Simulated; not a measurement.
# CaMgF4: the cell at several levels of theory, part 3 of 3

The system is CaMgF4, fluorite host, a generated structure that needn't be the ground state.

Plane waves.

## 4. Relaxation with PBEsol

Start: the result of step 2.

Contents of input.yaml:

```yaml
crystal:
  lattice:
    - [3.7083278302, 0.0, 0.0]
    - [0.0, 3.7083278302, 0.0]
    - [0.0, 0.0, 5.3156274718]
  atoms:
    - { symbol: Ca, position: [0.0, 0.0, 0.0] }
    - { symbol: F, position: [0.0, 0.5, 0.7335254942] }
    - { symbol: F, position: [0.0, 0.5, 0.2664745058] }
    - { symbol: Mg, position: [0.5, 0.5, 0.5] }
    - { symbol: F, position: [0.5, 0.0, 0.2664745058] }
    - { symbol: F, position: [0.5, 0.0, 0.7335254942] }
kpoints:
  mp_grid: { grid: [6, 6, 4] }
hamiltonian:
  xc: pbesol
scf:
  occupations: { method: fermi_dirac, width: 0.02 }
relax:
  f_tol: 0.005
  cell: {}
```

Launch:

```console
$ dft run input.yaml --threads 2 --pin off --max-ram 20275MiB --backend cpu --events-out ev --progress --plain --runs-dir out
```

Log:

```text
Engine: dft, x86_64-unknown-linux-gnu
Pseudopotentials: kind: paw
Pseudopotential: Ca, paw, valence charge 10, recommended cutoff 420 eV (normal), Ca.paw
Pseudopotential: F, paw, valence charge 7, recommended cutoff 420 eV (normal), F.paw
Pseudopotential: Mg, paw, valence charge 10, recommended cutoff 420 eV (normal), Mg.paw
Functional definition: PBEsol
  exchange = pbesol_x
  correlation = pbesol_c
Crystal: 6 atoms, lattice volume = 73.099 Å³
Basis set: ecut = 420 eV, 1449 PW (Γ), exchange–correlation on 50×50×72 points (8 copies of the dense FFT grid, shifted against one another)
Bands: 30, of which v1, the nominal top of the filled ones, is band 24 counted from 1 (23 counted from 0)
Symmetry: 16 space group operations
Space group: P4/mmm (ITA 123), of the structure as read, at distance tolerance 4.2e-5 Å
k-points: 30 of 144
Non-local potential: Ca, projectors of the file, l = 0: 3, l = 1: 2, l = 2: 2
Non-local potential: F, projectors of the file, l = 0: 2, l = 1: 2, l = 2: 1
Non-local potential: Mg, projectors of the file, l = 0: 3, l = 1: 2, l = 2: 1
PAW form: soft (Blöchl's): semilocal exchange-correlation on the pseudo side does not see the compensation charge
PAW frozen core: Ca, regenerated for the run's functional, and the local potential with it (the file was generated under x = pbe(κ = 0.804, μ = 0.2195149727645171), c = pbe(β = 0.06672455060314922))
PAW frozen core: F, regenerated for the run's functional, and the local potential with it (the file was generated under x = pbe(κ = 0.804, μ = 0.2195149727645171), c = pbe(β = 0.06672455060314922))
PAW frozen core: Mg, regenerated for the run's functional, and the local potential with it (the file was generated under x = pbe(κ = 0.804, μ = 0.2195149727645171), c = pbe(β = 0.06672455060314922))
PAW one-centre angular grid: Ca, 110 points (default); XC on 64 Gauss nodes
PAW one-centre angular grid: F, 110 points (default); XC on 64 Gauss nodes
PAW one-centre angular grid: Mg, 110 points (default); XC on 64 Gauss nodes
Initial density: superposition of atomic densities (neutral atoms: chi_scale 0, normalization atom), corrected by the library's trained network
Initial wavefunctions: pseudopotential atomic-orbital guess
Functional: x = pbesol(κ = 0.804, μ = 0.12345679012345678), c = pbesol(β = 0.046)
SCF iter   1: F=—  HF=-6918.174972 eV  |F-HF|=—  |Δ(HF+E_count)|=         —  Δρ=1.41e-2  dr2=8.97e-2  ethr=1.77e-3  ⟨swp⟩=8.6  Hψ=4854  notcnv=0  defer=1
preconditioner: auto → Resta (q_TF=auto, 2.544 Å⁻¹)  ε∞=3.4  [insulator: Δε(μ)=5.833 eV  Ē_g=17.393 eV  σ=0.020 eV  W_gap=1.00  n_scr=20 (ndim 8)  ℏωp=26.8 eV  f_vac=0.102  D(μ)=0.00/eV (n_scr^D=0)  ε∞_Penn≈3.4]
SCF iter   2: F=—  HF=-6918.148127 eV  |F-HF|=—  |Δ(HF+E_count)|=   2.68e-2  Δρ=2.30e-3  dr2=1.47e-3  ethr=1.87e-4  ⟨swp⟩=2.0  Hψ=1746  notcnv=0  defer=48
SCF iter   3: F=—  HF=-6918.147968 eV  |F-HF|=—  |Δ(HF+E_count)|=   1.59e-4  Δρ=9.59e-4  dr2=4.17e-4  ethr=3.07e-6  ⟨swp⟩=2.0  Hψ=1469  notcnv=0  defer=48
SCF iter   4: F=—  HF=-6918.148028 eV  |F-HF|=—  |Δ(HF+E_count)|=   5.99e-5  Δρ=2.48e-4  dr2=3.16e-5  ethr=8.69e-7  ⟨swp⟩=2.0  Hψ=1580  notcnv=0  defer=48
SCF iter   5: F=—  HF=-6918.147803 eV  |F-HF|=—  |Δ(HF+E_count)|=   2.24e-4  Δρ=3.19e-5  dr2=1.16e-6  ethr=6.59e-8  ⟨swp⟩=2.0  Hψ=1386  notcnv=0  defer=48
SCF iter   6: F=-6918.147804 eV  HF=-6918.147804 eV  |F-HF|=1.14e-7  |Δ(HF+E_count)|=   7.38e-7  Δρ=7.91e-6  dr2=8.13e-8  ethr=2.08e-10  ⟨swp⟩=5.0  Hψ=3229  notcnv=0
SCF 1 converged in 6 iterations: F = -6918.147804 eV  dr2 = 8.13e-8
relax step   1: F+E_penalty+E_count = -6918.14780400 eV  Δ(F+E_penalty+E_count) = +0.000e0 eV  max|allowed force component| = 4.186e-2 eV/Å  Δτ_max = 0.0000 Å  P = -3.871 GPa  Ω = 73.099 Å³  (6 SCF iters, dr2 threshold 1.00e-7 eV, accepted)
Crystal: 6 atoms, lattice volume = 71.100 Å³
Basis set: ecut = 420 eV, 1409 PW (Γ), exchange–correlation on 50×50×72 points (8 copies of the dense FFT grid, shifted against one another)
Initial density: handed on by an earlier stage of this run
Initial wavefunctions: those handed on with the density
iter 1 solved again at ethr=1.34e-5 eV; its pass at ethr=3.10e-3 eV (dr2=6.44e-3 eV) is discarded
SCF iter   1: F=—  HF=-6918.190563 eV  |F-HF|=—  |Δ(HF+E_count)|=         —  Δρ=2.42e-3  dr2=6.41e-3  ethr=1.34e-5  ⟨swp⟩=1.7  Hψ=4266  notcnv=0
preconditioner: auto → Resta (q_TF=auto, 2.555 Å⁻¹)  ε∞=3.4  [insulator: Δε(μ)=6.137 eV  Ē_g=17.655 eV  σ=0.020 eV  W_gap=1.00  n_scr=20 (ndim 8)  ℏωp=27.1 eV  f_vac=0.093  D(μ)=0.00/eV (n_scr^D=0)  ε∞_Penn≈3.4]
SCF iter   2: F=—  HF=-6918.188572 eV  |F-HF|=—  |Δ(HF+E_count)|=   1.99e-3  Δρ=1.44e-3  dr2=1.85e-3  ethr=1.34e-5  ⟨swp⟩=2.0  Hψ=1482  notcnv=0
SCF iter   3: F=—  HF=-6918.188045 eV  |F-HF|=—  |Δ(HF+E_count)|=   5.28e-4  Δρ=6.86e-4  dr2=2.88e-4  ethr=3.85e-6  ⟨swp⟩=2.0  Hψ=1545  notcnv=0
SCF iter   4: F=—  HF=-6918.187861 eV  |F-HF|=—  |Δ(HF+E_count)|=   1.84e-4  Δρ=1.84e-4  dr2=2.63e-5  ethr=6.01e-7  ⟨swp⟩=2.0  Hψ=1316  notcnv=0
SCF iter   5: F=—  HF=-6918.187881 eV  |F-HF|=—  |Δ(HF+E_count)|=   2.06e-5  Δρ=4.70e-5  dr2=2.07e-6  ethr=5.48e-8  ⟨swp⟩=2.2  Hψ=1385  notcnv=0
SCF iter   6: F=-6918.187887 eV  HF=-6918.187887 eV  |F-HF|=2.05e-7  |Δ(HF+E_count)|=   5.35e-6  Δρ=8.88e-6  dr2=5.77e-8  ethr=1.25e-9  ⟨swp⟩=4.0  Hψ=2971  notcnv=0
SCF 2 converged in 6 iterations: F = -6918.187887 eV  dr2 = 5.77e-8
relax step   2: F+E_penalty+E_count = -6918.18788689 eV  Δ(F+E_penalty+E_count) = -4.008e-2 eV  max|allowed force component| = 8.734e-2 eV/Å  Δτ_max = 0.0090 Å  P = -1.177 GPa  Ω = 71.100 Å³  energy of the carried Pulay correction = +8.976e-3 eV  (6 SCF iters, dr2 threshold 6.00e-7 eV, accepted)
Crystal: 6 atoms, lattice volume = 70.096 Å³
Basis set: ecut = 420 eV, 1377 PW (Γ), exchange–correlation on 50×50×72 points (8 copies of the dense FFT grid, shifted against one another)
iter 1 solved again at ethr=4.01e-6 eV; its pass at ethr=3.10e-3 eV (dr2=1.92e-3 eV) is discarded
SCF iter   1: F=—  HF=-6918.197727 eV  |F-HF|=—  |Δ(HF+E_count)|=         —  Δρ=1.73e-3  dr2=1.92e-3  ethr=4.01e-6  ⟨swp⟩=1.7  Hψ=4305  notcnv=0
preconditioner: auto → Resta (q_TF=auto, 2.561 Å⁻¹)  ε∞=3.4  [insulator: Δε(μ)=6.213 eV  Ē_g=17.758 eV  σ=0.020 eV  W_gap=1.00  n_scr=20 (ndim 8)  ℏωp=27.3 eV  f_vac=0.093  D(μ)=0.00/eV (n_scr^D=0)  ε∞_Penn≈3.4]
SCF iter   2: F=—  HF=-6918.197147 eV  |F-HF|=—  |Δ(HF+E_count)|=   5.80e-4  Δρ=9.37e-4  dr2=5.28e-4  ethr=4.00e-6  ⟨swp⟩=2.8  Hψ=1650  notcnv=0
SCF iter   3: F=—  HF=-6918.196888 eV  |F-HF|=—  |Δ(HF+E_count)|=   2.59e-4  Δρ=3.08e-4  dr2=5.23e-5  ethr=1.10e-6  ⟨swp⟩=2.0  Hψ=1357  notcnv=0
SCF iter   4: F=—  HF=-6918.196890 eV  |F-HF|=—  |Δ(HF+E_count)|=   1.44e-6  Δρ=1.14e-4  dr2=9.84e-6  ethr=1.09e-7  ⟨swp⟩=2.0  Hψ=1327  notcnv=0
SCF iter   5: F=—  HF=-6918.196895 eV  |F-HF|=—  |Δ(HF+E_count)|=   5.00e-6  Δρ=2.64e-5  dr2=7.10e-7  ethr=2.05e-8  ⟨swp⟩=2.3  Hψ=1471  notcnv=0
SCF iter   6: F=-6918.196896 eV  HF=-6918.196896 eV  |F-HF|=1.12e-7  |Δ(HF+E_count)|=   1.45e-6  Δρ=6.34e-6  dr2=3.59e-8  ethr=1.25e-9  ⟨swp⟩=4.0  Hψ=2892  notcnv=0
SCF 3 converged in 6 iterations: F = -6918.196896 eV  dr2 = 3.59e-8
relax step   3: F+E_penalty+E_count = -6918.19689607 eV  Δ(F+E_penalty+E_count) = -9.009e-3 eV  max|allowed force component| = 3.901e-2 eV/Å  Δτ_max = 0.0115 Å  P = +0.165 GPa  Ω = 70.096 Å³  energy of the carried Pulay correction = +1.358e-2 eV  (6 SCF iters, dr2 threshold 6.00e-7 eV, accepted)
Crystal: 6 atoms, lattice volume = 70.223 Å³
iter 1 solved again at ethr=1.14e-7 eV; its pass at ethr=3.10e-3 eV (dr2=5.46e-5 eV) is discarded
SCF iter   1: F=—  HF=-6918.196765 eV  |F-HF|=—  |Δ(HF+E_count)|=         —  Δρ=4.15e-4  dr2=5.94e-5  ethr=1.14e-7  ⟨swp⟩=2.0  Hψ=3936  notcnv=0
preconditioner: auto → Resta (q_TF=auto, 2.561 Å⁻¹)  ε∞=3.4  [insulator: Δε(μ)=6.238 eV  Ē_g=17.791 eV  σ=0.020 eV  W_gap=1.00  n_scr=20 (ndim 8)  ℏωp=27.3 eV  f_vac=0.096  D(μ)=0.00/eV (n_scr^D=0)  ε∞_Penn≈3.4]
SCF iter   2: F=—  HF=-6918.196620 eV  |F-HF|=—  |Δ(HF+E_count)|=   1.44e-4  Δρ=2.14e-4  dr2=1.49e-5  ethr=1.14e-7  ⟨swp⟩=2.2  Hψ=1232  notcnv=0
SCF iter   3: F=—  HF=-6918.196617 eV  |F-HF|=—  |Δ(HF+E_count)|=   3.91e-6  Δρ=3.27e-5  dr2=5.80e-7  ethr=3.10e-8  ⟨swp⟩=2.0  Hψ=1260  notcnv=0
SCF iter   4: F=—  HF=-6918.196617 eV  |F-HF|=—  |Δ(HF+E_count)|=   7.35e-8  Δρ=2.03e-5  dr2=2.20e-7  ethr=2.54e-10  ⟨swp⟩=4.9  Hψ=3106  notcnv=0
SCF iter   5: F=-6918.196617 eV  HF=-6918.196617 eV  |F-HF|=1.64e-8  |Δ(HF+E_count)|=   4.20e-9  Δρ=4.24e-6  dr2=9.63e-9  ethr=2.54e-10  ⟨swp⟩=4.0  Hψ=3000  notcnv=0
SCF 4 converged in 5 iterations: F = -6918.196617 eV  dr2 = 9.63e-9
relax step   4: F+E_penalty+E_count = -6918.19661660 eV  Δ(F+E_penalty+E_count) = +2.795e-4 eV  max|allowed force component| = 2.352e-3 eV/Å  Δτ_max = 0.0034 Å  P = +0.002 GPa  Ω = 70.223 Å³  energy of the carried Pulay correction = +1.299e-2 eV  (5 SCF iters, dr2 threshold 1.22e-7 eV, accepted)
Initial wavefunctions: pseudopotential atomic-orbital guess (no wavefunctions were taken with the density)
iter 1 solved again at ethr=1.55e-7 eV; its pass at ethr=3.10e-3 eV (dr2=7.46e-5 eV) is discarded
SCF iter   1: F=—  HF=-6918.186795 eV  |F-HF|=—  |Δ(HF+E_count)|=         —  Δρ=4.12e-4  dr2=1.68e-5  ethr=1.55e-7  ⟨swp⟩=3.0  Hψ=7212  notcnv=0
preconditioner: auto → Resta (q_TF=auto, 2.561 Å⁻¹)  ε∞=3.4  [insulator: Δε(μ)=6.235 eV  Ē_g=17.787 eV  σ=0.020 eV  W_gap=1.00  n_scr=20 (ndim 8)  ℏωp=27.3 eV  f_vac=0.096  D(μ)=0.00/eV (n_scr^D=0)  ε∞_Penn≈3.4]
SCF iter   2: F=—  HF=-6918.186670 eV  |F-HF|=—  |Δ(HF+E_count)|=   1.25e-4  Δρ=1.78e-4  dr2=4.04e-6  ethr=3.51e-8  ⟨swp⟩=2.0  Hψ=1470  notcnv=0
SCF iter   3: F=—  HF=-6918.186673 eV  |F-HF|=—  |Δ(HF+E_count)|=   2.33e-6  Δρ=6.91e-5  dr2=4.03e-7  ethr=8.43e-9  ⟨swp⟩=2.0  Hψ=1066  notcnv=0
SCF iter   4: F=—  HF=-6918.186673 eV  |F-HF|=—  |Δ(HF+E_count)|=   5.09e-7  Δρ=1.60e-6  dr2=6.87e-10  ethr=8.39e-10  ⟨swp⟩=2.0  Hψ=1470  notcnv=0
SCF iter   5: F=-6918.186673 eV  HF=-6918.186673 eV  |F-HF|=3.00e-11  |Δ(HF+E_count)|=   1.33e-9  Δρ=3.86e-7  dr2=5.99e-11  ethr=1.00e-12  ⟨swp⟩=5.0  Hψ=3472  notcnv=0
SCF 5 converged in 5 iterations: F = -6918.186673 eV  dr2 = 5.99e-11
relax step   5: F+E_penalty+E_count = -6918.18667318 eV  Δ(F+E_penalty+E_count) = +9.943e-3 eV  max|allowed force component| = 2.884e-3 eV/Å  Δτ_max = 0.0000 Å  P = -0.319 GPa  Ω = 70.223 Å³  stress off target by 3.57e-1 GPa  SCF on the basis re-selected at this cell (its energy is not comparable with the rows above)  (5 SCF iters)
basis re-selected at this cell: Δ(F+E_penalty+E_count) = +9.943e-3 eV, ΔP = -0.321 GPa vs the last step (what re-selecting the basis moved, of the pressure what is left beyond the Pulay correction that the steps carried, after the strain that the cell walked since its last selection, with what the two solves' SCF thresholds leave and, on support functions, any second-order correction that the steps lacked; it is no measure of the basis error at this ecutwfc). This SCF's stress stands 3.57e-1 GPa from its target on what of the cell is left free (relax.cell.stress_tol is 5.00e-2 GPa) and its largest allowed force component is 2.88e-3 eV/Å (relax.f_tol is 5.00e-3 eV/Å): not within both, so this SCF does not close the relaxation
Crystal: 6 atoms, lattice volume = 70.000 Å³
iter 1 solved again at ethr=1.66e-7 eV; its pass at ethr=3.10e-3 eV (dr2=7.98e-5 eV) is discarded
SCF iter   1: F=—  HF=-6918.188051 eV  |F-HF|=—  |Δ(HF+E_count)|=         —  Δρ=2.56e-4  dr2=8.11e-5  ethr=1.66e-7  ⟨swp⟩=2.2  Hψ=4145  notcnv=0
preconditioner: auto → Resta (q_TF=auto, 2.562 Å⁻¹)  ε∞=3.4  [insulator: Δε(μ)=6.249 eV  Ē_g=17.801 eV  σ=0.020 eV  W_gap=1.00  n_scr=20 (ndim 8)  ℏωp=27.4 eV  f_vac=0.095  D(μ)=0.00/eV (n_scr^D=0)  ε∞_Penn≈3.4]
SCF iter   2: F=—  HF=-6918.187902 eV  |F-HF|=—  |Δ(HF+E_count)|=   1.48e-4  Δρ=1.55e-4  dr2=2.40e-5  ethr=1.66e-7  ⟨swp⟩=2.7  Hψ=1536  notcnv=0
SCF iter   3: F=—  HF=-6918.187896 eV  |F-HF|=—  |Δ(HF+E_count)|=   6.61e-6  Δρ=7.40e-5  dr2=3.08e-6  ethr=5.01e-8  ⟨swp⟩=2.0  Hψ=1339  notcnv=0
SCF iter   4: F=—  HF=-6918.187896 eV  |F-HF|=—  |Δ(HF+E_count)|=   9.63e-8  Δρ=2.21e-5  dr2=3.74e-7  ethr=6.42e-9  ⟨swp⟩=2.0  Hψ=1259  notcnv=0
SCF iter   5: F=-6918.187896 eV  HF=-6918.187896 eV  |F-HF|=6.51e-8  |Δ(HF+E_count)|=   2.51e-7  Δρ=5.60e-6  dr2=2.95e-8  ethr=6.63e-10  ⟨swp⟩=4.0  Hψ=2881  notcnv=0
SCF 6 converged in 5 iterations: F = -6918.187896 eV  dr2 = 2.95e-8
relax step   6: F+E_penalty+E_count = -6918.18789597 eV  Δ(F+E_penalty+E_count) = -1.223e-3 eV  max|allowed force component| = 4.633e-4 eV/Å  Δτ_max = 0.0003 Å  P = +0.009 GPa  Ω = 70.000 Å³  energy of the carried Pulay correction = +1.008e-3 eV  (5 SCF iters, dr2 threshold 3.18e-7 eV, accepted)
Crystal: 6 atoms, lattice volume = 70.002 Å³
iter 1 solved again at ethr=1.26e-9 eV; its pass at ethr=3.10e-3 eV (dr2=6.04e-7 eV) is discarded
SCF iter   1: F=—  HF=-6918.188024 eV  |F-HF|=—  |Δ(HF+E_count)|=         —  Δρ=5.24e-5  dr2=6.34e-7  ethr=1.26e-9  ⟨swp⟩=3.0  Hψ=4726  notcnv=0
preconditioner: auto → Resta (q_TF=auto, 2.562 Å⁻¹)  ε∞=3.4  [insulator: Δε(μ)=6.252 eV  Ē_g=17.808 eV  σ=0.020 eV  W_gap=1.00  n_scr=20 (ndim 8)  ℏωp=27.4 eV  f_vac=0.095  D(μ)=0.00/eV (n_scr^D=0)  ε∞_Penn≈3.4]
SCF iter   2: F=—  HF=-6918.187899 eV  |F-HF|=—  |Δ(HF+E_count)|=   1.24e-4  Δρ=2.83e-5  dr2=2.05e-7  ethr=1.26e-9  ⟨swp⟩=2.0  Hψ=1550  notcnv=0
SCF iter   3: F=—  HF=-6918.187899 eV  |F-HF|=—  |Δ(HF+E_count)|=   1.02e-7  Δρ=7.10e-6  dr2=2.23e-8  ethr=4.27e-10  ⟨swp⟩=2.2  Hψ=1424  notcnv=0
SCF iter   4: F=-6918.187899 eV  HF=-6918.187899 eV  |F-HF|=3.34e-9  |Δ(HF+E_count)|=   1.62e-9  Δρ=2.20e-6  dr2=2.30e-9  ethr=2.65e-11  ⟨swp⟩=4.0  Hψ=3025  notcnv=0
SCF 7 converged in 4 iterations: F = -6918.187899 eV  dr2 = 2.30e-9
relax step   7: F+E_penalty+E_count = -6918.18789931 eV  Δ(F+E_penalty+E_count) = -3.339e-6 eV  max|allowed force component| = 4.236e-5 eV/Å  Δτ_max = 0.0002 Å  P = +0.003 GPa  Ω = 70.002 Å³  energy of the carried Pulay correction = +1.004e-3 eV  (4 SCF iters, dr2 threshold 1.27e-8 eV, accepted)
iter 1 solved again at ethr=1.70e-7 eV; its pass at ethr=3.10e-3 eV (dr2=8.15e-5 eV) is discarded
SCF iter   1: F=—  HF=-6918.187067 eV  |F-HF|=—  |Δ(HF+E_count)|=         —  Δρ=3.65e-5  dr2=1.37e-7  ethr=1.70e-7  ⟨swp⟩=3.0  Hψ=7168  notcnv=0
SCF iter   2: F=—  HF=-6918.186941 eV  |F-HF|=—  |Δ(HF+E_count)|=   1.25e-4  Δρ=1.62e-5  dr2=3.10e-8  ethr=2.86e-10  ⟨swp⟩=3.0  Hψ=1737  notcnv=0
SCF iter   3: F=—  HF=-6918.186941 eV  |F-HF|=—  |Δ(HF+E_count)|=   2.91e-8  Δρ=5.51e-6  dr2=2.87e-9  ethr=6.46e-11  ⟨swp⟩=2.2  Hψ=1152  notcnv=0
SCF iter   4: F=—  HF=-6918.186941 eV  |F-HF|=—  |Δ(HF+E_count)|=   3.94e-9  Δρ=3.20e-7  dr2=7.22e-11  ethr=5.98e-12  ⟨swp⟩=2.0  Hψ=1470  notcnv=0
SCF iter   5: F=-6918.186941 eV  HF=-6918.186941 eV  |F-HF|=3.09e-11  |Δ(HF+E_count)|=  1.44e-10  Δρ=1.40e-7  dr2=1.42e-11  ethr=1.00e-12  ⟨swp⟩=4.0  Hψ=2970  notcnv=0
SCF 8 converged in 5 iterations: F = -6918.186941 eV  dr2 = 1.42e-11
relax step   8: F+E_penalty+E_count = -6918.18694122 eV  Δ(F+E_penalty+E_count) = +9.581e-4 eV  max|allowed force component| = 5.622e-5 eV/Å  Δτ_max = 0.0000 Å  P = -0.014 GPa  Ω = 70.002 Å³  stress off target by 3.16e-2 GPa  SCF on the basis re-selected at this cell (its energy is not comparable with the rows above)  (5 SCF iters)
basis re-selected at this cell: Δ(F+E_penalty+E_count) = +9.581e-4 eV, ΔP = -0.018 GPa vs the last step (what re-selecting the basis moved, of the pressure what is left beyond the Pulay correction that the steps carried, after the strain that the cell walked since its last selection, with what the two solves' SCF thresholds leave and, on support functions, any second-order correction that the steps lacked; it is no measure of the basis error at this ecutwfc). This SCF's stress stands 3.16e-2 GPa from its target on what of the cell is left free (relax.cell.stress_tol is 5.00e-2 GPa) and its largest allowed force component is 5.62e-5 eV/Å (relax.f_tol is 5.00e-3 eV/Å): within both
SCF converged after 5 iterations
Free energy (F): -6918.186941 eV
Harris-Foulkes:  -6918.186941 eV  (|F-HF|=3.09e-11)
Internal energy: -6918.186941 eV  (E = F + TS)
E sigma→0 (E₀):  -6918.186941 eV
Fermi energy:    6.880002 eV
--- Per-component energies (eV) ---
  E_band       = -565.110849
  E_kinetic    = 1185.589098
  E_local      = -4282.318804  (includes V_loc(G=0)·N_el)
  E_nonlocal   = 455.308730
  E_hartree    = 1525.535178
  E_xc         = -482.361500
  E_vxc        = -617.656920  (∫ρ·V_xc dr)
  E_paw        = -1894.022866  (= ΣΔE_a)
  E_vpaw       = -357.111439  (= ΣTr[D̂ρ^β])
  E_aug_tail   = 0.008152  (compensation charges beyond the density's cutoff)
  E_ewald      = -3426.272357
  E_core_change = 0.347427  (= ΣΔE_core)
  E_smearing   = -0.000000  (= −TS)
  E_closure    = -0.000000  (closes the sum)
  Σ components = -6918.186941   (vs F -6918.186941, Δ=0.00e0)
--- Forces (eV/Å), atoms counted from 1 ---
  atom   1  Ca     0.00000000     0.00000000     0.00000000
  atom   2  F      0.00000000     0.00000000    -0.00005622
  atom   3  F     -0.00000000    -0.00000000     0.00005622
  atom   4  Mg    -0.00000000    -0.00000000     0.00000000
  atom   5  F      0.00000000     0.00000000     0.00005622
  atom   6  F     -0.00000000    -0.00000000    -0.00005622
  max |Σ_I F_I| component: 1.58e-29 eV/Å
--- Stress (GPa, compression-positive) ---
       -0.005872       0.000000       0.000000
        0.000000      -0.005872       0.000000
        0.000000       0.000000      -0.031562
  P = ⅓ Tr σ = -0.0144 GPa (-0.144 kbar)
--- Relaxed structure (6 steps of the walk, 6 accepted, 2 SCFs on fresh bases) ---
  F+E_penalty+E_count = -6918.18694122 eV   max|allowed force component| = 5.622e-5 eV/Å   (the final SCF, on the basis selected at the relaxed cell)
  cell:  # Å, volume = 70.0016 Å³
    - [3.6546013499519234, -3.4162135350670514e-34, -1.7014361044504015e-33]
    - [-6.832427070134103e-34, 3.6546013499519234, 5.231076975571422e-34]
    - [-2.194044039537694e-33, 7.498381413853648e-34, 5.241166279168533]
  atoms:
    - { symbol: Ca, position: [1.2415436583885045e-33, -2.7353926214632203e-35, 5.609038613320114e-20] }
    - { symbol: F, position: [-3.944173930555975e-34, 0.5, 0.7335989979357965] }
    - { symbol: F, position: [-4.658285827245897e-34, 0.5, 0.2664010020642035] }
    - { symbol: Mg, position: [0.5, 0.5, 0.5] }
    - { symbol: F, position: [0.5, 8.35156956120414e-36, 0.2664010020642035] }
    - { symbol: F, position: [0.5, 1.1597523722643824e-35, 0.7335989979357965] }
```

Wall time 7.4 s (2 threads of AMD EPYC 7R13 (Zen 3), shared host); peak memory 0.59 GiB.

Step by step:

| step | energy change (meV/atom) | largest force (eV/Å) | pressure (GPa) | volume (Å³/atom) |
| --- | --- | --- | --- | --- |
| 1 | 0.0 | 0.0419 | -3.87 | 12.183 |
| 2 | -6.7 | 0.0873 | -1.18 | 11.850 |
| 3 | -8.2 | 0.0390 | 0.17 | 11.683 |
| 4 | -8.1 | 0.0024 | 0.00 | 11.704 |
| 5 | -6.5 | 0.0029 | -0.32 | 11.704 |
| 6 | -6.7 | 0.0005 | 0.01 | 11.667 |
| 7 | -6.7 | 0.0000 | 0.00 | 11.667 |
| 8 | -6.5 | 0.0001 | -0.01 | 11.667 |

Steps 5, 8 solve the same cell on a plane-wave basis chosen anew, so the energy can jump there without a move.

The table lists every geometry solved, with passes on a fresh basis, whose energies don't compare exactly with the rows above.

```
                       before   after   change
                a (Å)   3.708   3.655  -1.45 %
                c (Å)   5.316   5.241  -1.40 %
     volume (Å³/atom)  12.183  11.667  -4.24 %
shortest distance (Å)   2.231   2.200  -1.42 %
          space group  P4/mmm  P4/mmm     same
```

## 5. All levels compared

The summary covers parts 1 to 3.

| level | a (Å) | c (Å) | volume (Å³/atom) | space group | SCF geometries |
| --- | --- | --- | --- | --- | --- |
| PBE | 3.708 | 5.316 | 12.183 | P4/mmm | 8 |
| r2SCAN | 3.654 | 5.249 | 11.681 | P4/mmm | 6 |
| PBEsol | 3.655 | 5.241 | 11.667 | P4/mmm | 8 |

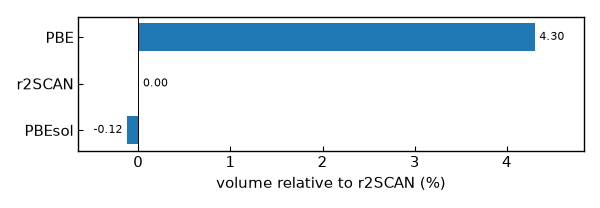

Relaxed volume of each level against r2SCAN.

What this shows: From the start to the first minimum the volume moved by +0.9 %. PBEsol gives the smallest cell and PBE the largest; they differ by 4.4 % in volume, a mean of 1.5 % in length.
